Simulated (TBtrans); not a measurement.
# What passes: Zr chain with one Cl atom in line

The transmission of a Zr chain with one Cl atom in line, at zero bias (PBEsol in SIESTA and TBtrans, SZP basis). The grey steps count the channels that the perfect lead has open at each energy, the most that could pass. Where they leave the plot they lie above its upper end. Both spins are treated alike.

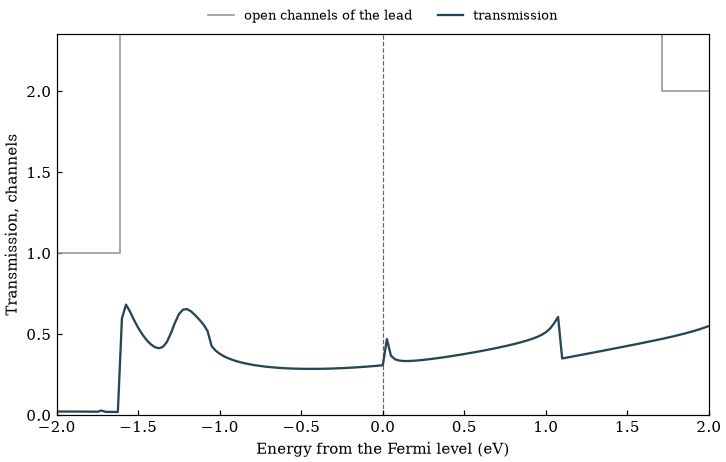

At the Fermi level the lead offers four channels for each spin, of which 0.307 gets through. That makes a conductance of 0.307 G₀ (G₀ = 2e²/h) at low temperature; averaged over the energies that count at 300 K it is 0.344 G₀. The leads are straight, evenly spaced chains, which a free chain of such atoms needn't be.

Unless a measurement is named, the values are calculated.

Measured cost: 1.4 s on 2 MPI ranks of Arm Neoverse V1, shared host (TBtrans, transmission, PBEsol, Zr10Cl, 11 atoms, k-mesh 1×1×2, basis SZP, transverse mesh 1×1). The earlier runs whose files it reads are not counted.
